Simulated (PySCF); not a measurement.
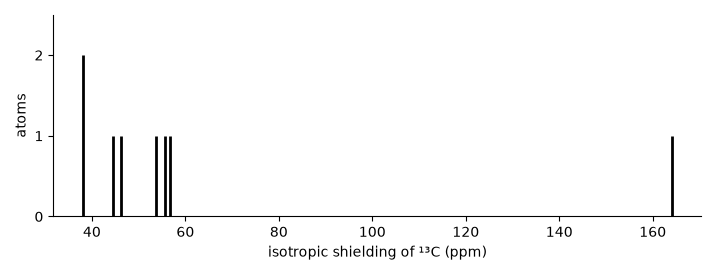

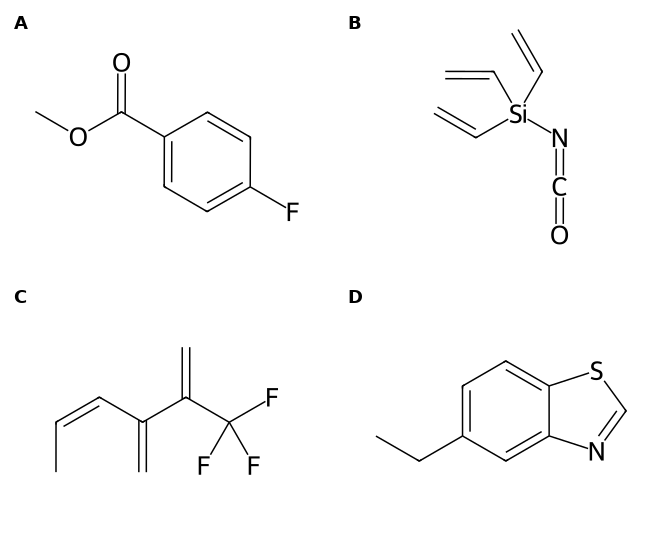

The sticks are computed shieldings of one of the molecules, for one fixed geometry (PBE0-D3(BJ)/def2-SVP) with near-equal lines merged to their mean. Low shielding means a high chemical shift. Method: GIAO PBE0/pcSseg-1 NMR shielding, non-relativistic, gas phase (PySCF 2.14.0).

> Which molecule gives this pattern?

C, `C=C(/C=C\C)C(=C)C(F)(F)F`. Its 8 C atoms give lines at 38.0 (2 atoms), 44.5, 46.3, 53.7, 55.7, 56.8, 164.1 ppm.

Cost: 4 timed runs behind this (PBE0/pcSseg-1 NMR shielding; inputs of 18 to 20 atoms) needed 15 to 37 s of wall time each, on 2 threads of AMD EPYC 9R45 or Intel Xeon Platinum 8488C. The hosts were shared with other jobs.
